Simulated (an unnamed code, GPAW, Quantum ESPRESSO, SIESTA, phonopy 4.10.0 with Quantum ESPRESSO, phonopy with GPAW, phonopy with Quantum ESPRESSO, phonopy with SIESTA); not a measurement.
**CaZr3 (Pm-3m): zone-centre modes from displaced atoms**

Wanted: relaxed cell and Γ modes of CaZr3 (Pm-3m), from more than one program.

Method: DFT LDA, plane waves, GBRV ultrasoft pseudopotentials (first level), in Quantum ESPRESSO 7.5.

The structure was built from a prototype and need not be the compound's stable phase.

## Step 1: The structure

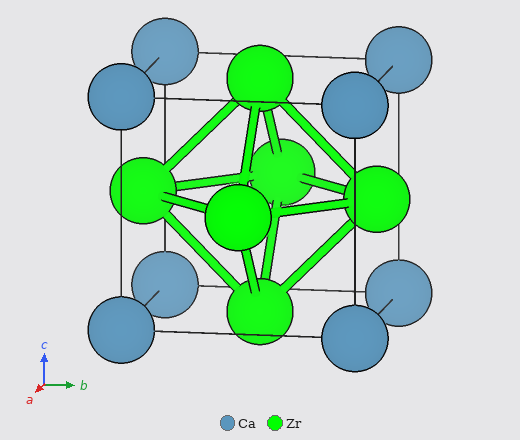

The starting structure, seen slightly off an axis (calcium blue, zirconium green). Some periodic images of atoms are drawn too.

## Step 2: A first look

A cheap run with smearing and empty bands tells whether the crystal has a gap, which sets the smearing width and the k meshes later on.

This step: DFT LDA, scalar-relativistic, plane waves, PAW; PAW set soft_1 (unnamed code).

Contents of input.yaml:

```yaml
crystal:
  lattice:
    - [4.75372192, 0.0, 0.0]
    - [0.0, 4.75372192, 0.0]
    - [0.0, 0.0, 4.75372192]
  atoms:
    - { symbol: Ca, position: [0.0, 0.0, 0.0] }
    - { symbol: Zr, position: [0.0, 0.5, 0.5] }
    - { symbol: Zr, position: [0.5, 0.0, 0.5] }
    - { symbol: Zr, position: [0.5, 0.5, 0.0] }
kpoints:
  mp_grid: { grid: [4, 4, 4] }
hamiltonian:
  xc: lda
  pseudopotentials: { kind: paw, paw: { folder: soft_1 }, xc_functional: pbe }
scf:
  occupations: { method: gaussian, width: 0.1 }
output:
  forces: true
  stress: true
  eigenvalues: true
```

The run is started by

```bash
$ dft run input.yaml --threads 4 --pin off --max-ram 9216MiB --backend cpu --events-out ev --progress --plain --runs-dir out
```

Numbers of over 12 decimals in the logs are rounded to 6 here.

Output:

```text
Engine: dft, x86_64-unknown-linux-gnu
Pseudopotentials: kind: paw
Pseudopotential: Ca, paw, valence charge 10, recommended cutoff 420 eV (normal), soft_1/Ca.paw
Pseudopotential: Zr, paw, valence charge 12, recommended cutoff 420 eV (normal), soft_1/Zr.paw
Functional definition: SPW92
  exchange = slater_x
  correlation = pw_c
Crystal: 4 atoms, lattice volume = 107.424 Å³
Basis set: ecut = 420 eV, 2103 PW (Γ)
Bands: 28, of which v1, the nominal top of the filled ones, is band 23 counted from 1 (22 counted from 0)
Symmetry: 48 space group operations
Space group: Pm-3m (ITA 221), of the structure as read, at distance tolerance 4.8e-5 Å
k-points: 10 of 64
Non-local potential: Ca, projectors of the file, l = 0: 3, l = 1: 2, l = 2: 2
Non-local potential: Zr, projectors of the file, l = 0: 3, l = 1: 2, l = 2: 2, l = 3: 1
PAW form: soft (Blöchl's): semilocal exchange-correlation on the pseudo side does not see the compensation charge
[...]
Σ components = -14003.495603   (vs F -14003.495603, Δ=0.00e0)
--- Forces (eV/Å), atoms counted from 1 ---
  atom   1  Ca    -0.00000000     0.00000000    -0.00000000
  atom   2  Zr     0.00000000    -0.00000000    -0.00000000
  atom   3  Zr     0.00000000    -0.00000000    -0.00000000
  atom   4  Zr    -0.00000000     0.00000000    -0.00000000
  max |Σ_I F_I| component: 2.00e-29 eV/Å
--- Stress (GPa, compression-positive) ---
       -8.618514      -0.000000       0.000000
        0.000000      -8.618514      -0.000000
        0.000000      -0.000000      -8.618514
  P = ⅓ Tr σ = -8.6185 GPa (-86.185 kbar)
--- Band table (eV; the first three rows and the last of 10) ---
  k-point 0: bands = [... 19 lower, 8.5975, 9.2167, 9.2167, 9.2167, 12.0026, 12.0026, 12.0026, 13.0756, ... 1 higher]
  k-point 1: bands = [... 19 lower, 9.0870, 9.4683, 9.5483, 9.5483, 11.5069, 11.8194, 11.8194, 12.0723, ... 1 higher]
  k-point 2: bands = [... 19 lower, 9.8366, 9.8985, 10.2821, 10.2821, 10.7828, 10.7828, 10.8572, 11.6627, ... 1 higher]
  k-point 9: bands = [... 19 lower, 8.3898, 11.2746, 11.2746, 11.2746, 11.3754, 11.4751, 11.4751, 11.4751, ... 1 higher]
[key lines of the parts left out:]
SCF converged after 7 iterations
Free energy (F): -14003.495603 eV
Fermi energy:    10.650117 eV
```

Elapsed: 0.95 s, on 4 threads of Intel Xeon at 2.70GHz, shared host; peak memory 0.38 GiB; 2.5 s of CPU time.

Worked out from the results:

```yaml
pressure: -8.619 GPa
volume_per_atom: 26.86 Å³
gap_on_the_k_mesh: 0 eV
```

No gap opens on this mesh, so smearing is kept; the start stands at -8.6 GPa.

## Step 3: Relaxing the cell, Quantum ESPRESSO LDA

A level has its own equilibrium cell, which is sought here; levels that aren't relaxed below take the first one's cell. Plane waves with GBRV ultrasoft potentials: the basis doesn't move with the atoms and converges with the cutoff.

This step: DFT LDA, plane waves, GBRV ultrasoft pseudopotentials (Quantum ESPRESSO 7.5).

Contents of relax.py:

```python
import os
import numpy as np
from ase.io import read, write
from ase.calculators.espresso import Espresso, EspressoProfile
from ase.constraints import FixSymmetry
from ase.optimize import BFGS
from ase.filters import FrechetCellFilter

def calculator(label):
    return Espresso(profile=EspressoProfile(command='mpirun -n 4 pw.x -nk 4', pseudo_dir=os.path.abspath('pseudo')), directory=label,
                    pseudopotentials={'Ca': 'Ca.upf', 'Zr': 'Zr.upf'}, kpts=(10, 10, 10),
                    input_data=dict(ecutwfc=54.0, ecutrho=324.0, occupations='smearing', smearing='fd', degauss=0.00735, conv_thr=1e-10,
                                    mixing_beta=0.7, electron_maxstep=200, tprnfor=True, tstress=True, disk_io='none'))

atoms = read('POSCAR')
atoms.set_constraint(FixSymmetry(atoms, symprec=1e-3))
atoms.calc = calculator('relax')
opt = BFGS(FrechetCellFilter(atoms), trajectory='relax.traj')
if not opt.run(fmax=0.002, steps=80):
    raise RuntimeError('relaxation not converged')
print('cell', atoms.cell.cellpar().round(4), 'volume per atom', round(atoms.get_volume() / len(atoms), 4))
```

Contents of POSCAR:

```
Ca Zr
 1.0000000000000000
     4.7537219200000003    0.0000000000000000    0.0000000000000000
     0.0000000000000000    4.7537219200000003    0.0000000000000000
     0.0000000000000000    0.0000000000000000    4.7537219200000003
 Ca  Zr 
   1   3
Direct
  0.0000000000000000  0.0000000000000000  0.0000000000000000
  0.0000000000000000  0.5000000000000000  0.5000000000000000
  0.5000000000000000  0.0000000000000000  0.5000000000000000
  0.5000000000000000  0.5000000000000000  0.0000000000000000
```

The run is started by

```bash
$ python relax.py
```

Output:

```text
[clock times left out]
Step          Energy          fmax
BFGS:    0    -5070.638020        1.414558
BFGS:    1    -5070.719382        1.282167
BFGS:    2    -5071.059672        0.161858
BFGS:    3    -5071.064792        0.014113
BFGS:    4    -5071.064822        0.000128
cell [ 4.5267  4.5267  4.5267 90.     90.     90.    ] volume per atom 23.1892
```

Step by step:

| step | energy less that of the first step (eV) | volume (Å³) |
| --- | --- | --- |
| 1 | 0.0000 | 107.42 |
| 2 | -0.0814 | 105.81 |
| 3 | -0.4217 | 91.36 |
| 4 | -0.4268 | 92.88 |
| 5 | -0.4268 | 92.76 |

| conventional cell, symmetrised | before | after | change |
| --- | --- | --- | --- |
| a (Å) | 4.754 | 4.527 | -4.8 % |
| b (Å) | 4.754 | 4.527 | -4.8 % |
| c (Å) | 4.754 | 4.527 | -4.8 % |
| volume (Å³/atom) | 26.86 | 23.19 | -13.7 % |

The relaxed structure:

```cif
data_structure
_symmetry_space_group_name_H-M 'P 1'
_symmetry_Int_Tables_number 1
_cell_length_a 4.5267
_cell_length_b 4.5267
_cell_length_c 4.5267
_cell_angle_alpha 90.000
_cell_angle_beta 90.000
_cell_angle_gamma 90.000
_cell_volume 92.76
loop_
_atom_site_label
_atom_site_type_symbol
_atom_site_fract_x
_atom_site_fract_y
_atom_site_fract_z
_atom_site_occupancy
Ca1 Ca 0.00000 0.00000 0.00000 1
Zr2 Zr 0.00000 0.50000 0.50000 1
Zr3 Zr 0.50000 0.00000 0.50000 1
Zr4 Zr 0.50000 0.50000 0.00000 1
```

Numbers from this step:

| Item | Value |
| --- | --- |
| volume per atom | 23.19 Å³ |

The cutoff is raised for this step, since the stress converges more slowly than the forces and a low one would shrink the cell.

## Step 4: Forces on displaced atoms, Quantum ESPRESSO LDA (own cell)

At the zone centre all cells move alike, so single atoms of the unit cell are moved, by 0.02 Å along the few directions that symmetry leaves unlike.

Contents of forces.py:

```python
import os
import numpy as np
from ase.io import read, write
from ase.calculators.espresso import Espresso, EspressoProfile
from glob import glob

def calculator(label):
    return Espresso(profile=EspressoProfile(command='mpirun -n 4 pw.x -nk 4', pseudo_dir=os.path.abspath('pseudo')), directory=label,
                    pseudopotentials={'Ca': 'Ca.upf', 'Zr': 'Zr.upf'}, kpts=(10, 10, 10),
                    input_data=dict(ecutwfc=40.0, ecutrho=240.0, occupations='smearing', smearing='fd', degauss=0.00735, conv_thr=1e-10,
                                    mixing_beta=0.7, electron_maxstep=200, tprnfor=True, tstress=False, disk_io='none'))

forces = []
for name in sorted(glob('POSCAR-*')):
    atoms = read(name, format='vasp')
    atoms.calc = calculator(name.replace('POSCAR', 'disp'))
    forces.append(atoms.get_forces())
    print(name, 'energy', round(atoms.get_potential_energy(), 6), 'eV  largest force', round(float(abs(forces[-1]).max()), 5), 'eV/A', flush=True)
np.save('forces.npy', np.array(forces))
```

Contents of POSCAR:

```
Ca Zr
 1.0000000000000000
     4.5266998999999970    0.0000000000000000    0.0000000000000000
     0.0000000000000000    4.5266998999999970    0.0000000000000000
     0.0000000000000000    0.0000000000000000    4.5266998999999970
 Ca  Zr 
   1   3
Direct
  0.0000000000000000  0.0000000000000000  0.0000000000000000
  0.0000000000000000  0.5000000000000000  0.5000000000000000
  0.5000000000000000  0.0000000000000000  0.5000000000000000
  0.5000000000000000  0.5000000000000000  0.0000000000000000
```

Contents of displace.py:

```python
import phonopy
from phonopy.interface.calculator import read_crystal_structure, write_supercells_with_displacements

cell, info = read_crystal_structure('POSCAR', interface_mode='vasp')
ph = phonopy.Phonopy(cell, supercell_matrix=[1, 1, 1], primitive_matrix='P')
ph.generate_displacements(distance=0.02)
write_supercells_with_displacements('vasp', ph.supercell, ph.supercells_with_displacements)
ph.save('phonopy_disp.yaml')
print(len(ph.supercells_with_displacements), 'displaced supercells of', len(ph.supercell), 'atoms')
```

The run is started by

```bash
$ python displace.py
$ python forces.py
```

Output:

```text
POSCAR-001 energy -5071.060813 eV  largest force 0.11169 eV/A
POSCAR-002 energy -5071.061225 eV  largest force 0.07111 eV/A
```

The largest force components lie between 0.071 and 0.11 eV/Å. The forces are taken at 40 Ry, well under the cutoff of the relaxation, so they carry a larger basis error.

## Step 5: Force constants by phonopy, Quantum ESPRESSO LDA (own cell)

Forces over shifts give the constants, symmetry fills in the rest, and the drift of the forces is removed so that the acoustic modes vanish at Γ.

Contents of phonons.py:

```python
import numpy as np
import phonopy

ph = phonopy.load('phonopy_disp.yaml', produce_fc=False, is_nac=False)
f = np.load('forces.npy')
ph.forces = f - f.mean(axis=1, keepdims=True)
ph.produce_force_constants()
ph.symmetrize_force_constants()
ph.run_qpoints([[0, 0, 0]])
print('THz', np.round(ph.qpoints.frequencies[0], 3))
ph.set_irreps([0, 0, 0], degeneracy_tolerance=0.05)
ph.show_irreps()
```

The run is started by

```bash
$ python phonons.py
```

Output:

```text
THz [-0.    -0.    -0.     2.902  2.902  2.902  4.353  4.353  4.353  6.308
  6.308  6.308]

-------------------------------
  Irreducible representations
-------------------------------
q-point: [0. 0. 0.]
Point group: m-3m
Point group at q-point: m-3m

Original rotation matrices:

     1         2         3         4         5         6
 --------  --------  --------  --------  --------  --------
  1  0  0  -1  0  0   0 -1  0   0  1  0  -1  0  0   1  0  0
  0  1  0   0 -1  0   1  0  0  -1  0  0   0 -1  0   0  1  0
  0  0  1   0  0 -1   0  0  1   0  0 -1   0  0  1   0  0 -1

     7         8         9        10        11        12
 --------  --------  --------  --------  --------  --------
  0  1  0   0 -1  0   1  0  0  -1  0  0   0 -1  0   0  1  0
 -1  0  0   1  0  0   0 -1  0   0  1  0  -1  0  0   1  0  0
  0  0  1   0  0 -1   0  0 -1   0  0  1   0  0 -1   0  0  1

    13        14        15        16        17        18
 --------  --------  --------  --------  --------  --------
 -1  0  0   1  0  0   0  1  0   0 -1  0   0  0  1   0  0 -1
  0  1  0   0 -1  0   1  0  0  -1  0  0   1  0  0  -1  0  0
  0  0 -1   0  0  1   0  0 -1   0  0  1   0  1  0   0 -1  0

    19        20        21        22        23        24
 --------  --------  --------  --------  --------  --------
  0  0  1   0  0 -1   0  0  1   0  0 -1   0  0  1   0  0 -1
  0 -1  0   0  1  0  -1  0  0   1  0  0   0  1  0   0 -1  0
  1  0  0  -1  0  0   0 -1  0   0  1  0  -1  0  0   1  0  0

    25        26        27        28        29        30
 --------  --------  --------  --------  --------  --------
  0  0 -1   0  0  1   0  0 -1   0  0  1   0  0 -1   0  0  1
  1  0  0  -1  0  0   0 -1  0   0  1  0  -1  0  0   1  0  0
  0 -1  0   0  1  0  -1  0  0   1  0  0   0  1  0   0 -1  0

    31        32        33        34        35        36
 --------  --------  --------  --------  --------  --------
  0  0 -1   0  0  1   0  1  0   0 -1  0   1  0  0  -1  0  0
[...]
37        38        39        40        41        42
 --------  --------  --------  --------  --------  --------
[...]
43        44        45        46        47        48
 --------  --------  --------  --------  --------  --------
[...]
Transformation matrix:

 1.000  0.000  0.000
 0.000  1.000  0.000
 0.000  0.000  1.000

Rotation matrices after transformation matrix:

     E         i        C4        S4       C4^2       sgh
 --------  --------  --------  --------  --------  --------
[...]
C4        S4       C4^2       sgh       C2        sgd
 --------  --------  --------  --------  --------  --------
[...]
C4^2       sgh       C2        sgd       C3        S6
 --------  --------  --------  --------  --------  --------
[...]
C2        sgd       C3        S6        C4        S4
 --------  --------  --------  --------  --------  --------
[...]
C3        S6        C2        sgd       C3        S6
 --------  --------  --------  --------  --------  --------
[...]
C4        S4        C3        S6        C4        S4
 --------  --------  --------  --------  --------  --------
[...]
0  1  0   0 -1  0   0  0  1   0  0 -1   0  0  1   0  0 -1
  1  0  0  -1  0  0   1  0  0  -1  0  0   0 -1  0   0  1  0

    C3        S6        C2        sgd       C3        S6
 --------  --------  --------  --------  --------  --------
  0 -1  0   0  1  0  -1  0  0   1  0  0   0 -1  0   0  1  0
  0  0  1   0  0 -1   0  0  1   0  0 -1   0  0 -1   0  0  1
 -1  0  0   1  0  0   0  1  0   0 -1  0   1  0  0  -1  0  0

    C2        sgd       C3        S6        C4        S4
 --------  --------  --------  --------  --------  --------
 -1  0  0   1  0  0   0  1  0   0 -1  0   1  0  0  -1  0  0
  0  0 -1   0  0  1   0  0 -1   0  0  1   0  0 -1   0  0  1
  0 -1  0   0  1  0  -1  0  0   1  0  0   0  1  0   0 -1  0

Character table:

  1 (   0.000): T1u
    ( 3,   0.0) ( 3, 180.0) ( 1,   0.0) ( 1, 180.0) ( 1, 180.0) ( 1,   0.0)
    ( 1,   0.0) ( 1, 180.0) ( 1, 180.0) ( 1,   0.0) ( 1, 180.0) ( 1,   0.0)
    ( 1, 180.0) ( 1,   0.0) ( 1, 180.0) ( 1,   0.0) ( 0,   0.0) ( 0,   0.0)
    ( 1, 180.0) ( 1,   0.0) ( 0,   0.0) ( 0,   0.0) ( 1,   0.0) ( 1, 180.0)
    ( 0,   0.0) ( 0,   0.0) ( 1, 180.0) ( 1,   0.0) ( 0,   0.0) ( 0,   0.0)
    ( 1,   0.0) ( 1, 180.0) ( 0,   0.0) ( 0,   0.0) ( 1,   0.0) ( 1, 180.0)
    ( 0,   0.0) ( 0,   0.0) ( 1, 180.0) ( 1,   0.0) ( 0,   0.0) ( 0,   0.0)
    ( 1, 180.0) ( 1,   0.0) ( 0,   0.0) ( 0,   0.0) ( 1,   0.0) ( 1, 180.0)

  4 (   2.902): T1u
    ( 3,   0.0) ( 3, 180.0) ( 1,   0.0) ( 1, 180.0) ( 1, 180.0) ( 1,   0.0)
    ( 1,   0.0) ( 1, 180.0) ( 1, 180.0) ( 1,   0.0) ( 1, 180.0) ( 1,   0.0)
    ( 1, 180.0) ( 1,   0.0) ( 1, 180.0) ( 1,   0.0) ( 0,   0.0) ( 0,   0.0)
    ( 1, 180.0) ( 1,   0.0) ( 0,   0.0) ( 0,   0.0) ( 1,   0.0) ( 1, 180.0)
    ( 0,   0.0) ( 0,   0.0) ( 1, 180.0) ( 1,   0.0) ( 0,   0.0) ( 0,   0.0)
    ( 1,   0.0) ( 1, 180.0) ( 0,   0.0) ( 0,   0.0) ( 1,   0.0) ( 1, 180.0)
    ( 0,   0.0) ( 0,   0.0) ( 1, 180.0) ( 1,   0.0) ( 0,   0.0) ( 0,   0.0)
    ( 1, 180.0) ( 1,   0.0) ( 0,   0.0) ( 0,   0.0) ( 1,   0.0) ( 1, 180.0)

  7 (   4.353): T2u
[...]
10 (   6.308): T1u
    ( 3,   0.0) ( 3, 180.0) ( 1,   0.0) ( 1, 180.0) ( 1, 180.0) ( 1,   0.0)
    ( 1,   0.0) ( 1, 180.0) ( 1, 180.0) ( 1,   0.0) ( 1, 180.0) ( 1,   0.0)
    ( 1, 180.0) ( 1,   0.0) ( 1, 180.0) ( 1,   0.0) ( 0,   0.0) ( 0,   0.0)
    ( 1, 180.0) ( 1,   0.0) ( 0,   0.0) ( 0,   0.0) ( 1,   0.0) ( 1, 180.0)
    ( 0,   0.0) ( 0,   0.0) ( 1, 180.0) ( 1,   0.0) ( 0,   0.0) ( 0,   0.0)
    ( 1,   0.0) ( 1, 180.0) ( 0,   0.0) ( 0,   0.0) ( 1,   0.0) ( 1, 180.0)
    ( 0,   0.0) ( 0,   0.0) ( 1, 180.0) ( 1,   0.0) ( 0,   0.0) ( 0,   0.0)
    ( 1, 180.0) ( 1,   0.0) ( 0,   0.0) ( 0,   0.0) ( 1,   0.0) ( 1, 180.0)
```

Numbers from this step:

```
highest optical zone-centre mode (no LO-TO term) : 210.4 cm⁻¹
lowest optical zone-centre mode                  : 96.8 cm⁻¹
```

No LO-TO term; unit eigenvectors of the mass-weighted matrix. The modes at Γ (shares of kinetic energy by element, %):

| mode | frequency (cm⁻¹) | symmetry | Ca % | Zr % |
| --- | --- | --- | --- | --- |
| 1 | 0.0 | T1u | 13 | 87 |
| 2 | 0.0 | T1u | 13 | 87 |
| 3 | 0.0 | T1u | 13 | 87 |
| 4 | 96.8 | T1u | 2 | 98 |
| 5 | 96.8 | T1u | 2 | 98 |
| 6 | 96.8 | T1u | 2 | 98 |
| 7 | 145.2 | T2u | 0 | 100 |
| 8 | 145.2 | T2u | 0 | 100 |
| 9 | 145.2 | T2u | 0 | 100 |
| 10 | 210.4 | T1u | 85 | 15 |
| 11 | 210.4 | T1u | 85 | 15 |
| 12 | 210.4 | T1u | 85 | 15 |

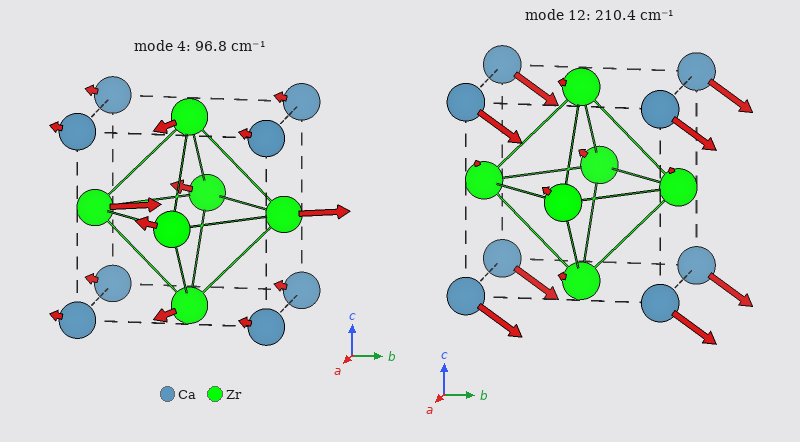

Displacement patterns of modes 4 and 12 at Γ; arrows are exaggerated. Some periodic images of atoms are drawn too.

The lowest optical mode at Γ lies at 97 cm⁻¹.

## Step 6: Forces on displaced atoms, GPAW LDA

Plane waves don't move with the atoms and converge with the cutoff; the PAW setups add fixed atomic parts.

This step: DFT LDA, scalar-relativistic, plane waves, GPAW PAW setups (GPAW 26.7.0).

Contents of forces.py:

```python
import os
import numpy as np
from ase.io import read, write
from gpaw import GPAW, PW, FermiDirac
from glob import glob
from ase.parallel import parprint, world

def calculator(label):
    return GPAW(mode=PW(500), xc='LDA', kpts={'size': (10, 10, 10), 'gamma': True}, occupations=FermiDirac(0.1),
                convergence={'forces': 1e-4, 'density': 1e-7}, maxiter=200, txt=label + '.txt')

forces = []
for name in sorted(glob('POSCAR-*')):
    atoms = read(name, format='vasp')
    atoms.calc = calculator(name.replace('POSCAR', 'disp'))
    forces.append(atoms.get_forces())
    parprint(name, 'energy', round(atoms.get_potential_energy(), 6), 'eV  largest force', round(float(abs(forces[-1]).max()), 5), 'eV/A', flush=True)
if world.rank == 0:
    np.save('forces.npy', np.array(forces))
```

POSCAR is that of step 4.

displace.py is that of step 4.

The run is started by

```bash
$ python displace.py
$ mpirun -n 4 gpaw python forces.py
```

Output:

```text
POSCAR-001 energy -25.671882 eV  largest force 0.1133 eV/A
POSCAR-002 energy -25.672334 eV  largest force 0.07137 eV/A
```

Numbers from this step:

* net force left over, by displaced cell: 1.00e-5, 0 eV/Å

The largest force components lie between 0.071 and 0.11 eV/Å.

[end of part 1 of 2]

[Host names and launcher messages were left out of these logs when they were recorded.]

[Logs are printed without paths, hosts, clocks, repeated set-up lines and the standing remarks that a program may print on its own settings, such as how far it seeks lower states.]

[Hosts, paths, dates, database ids (printed as entryN), source tags and the programs' standing remarks are cut or masked in the printed files.]
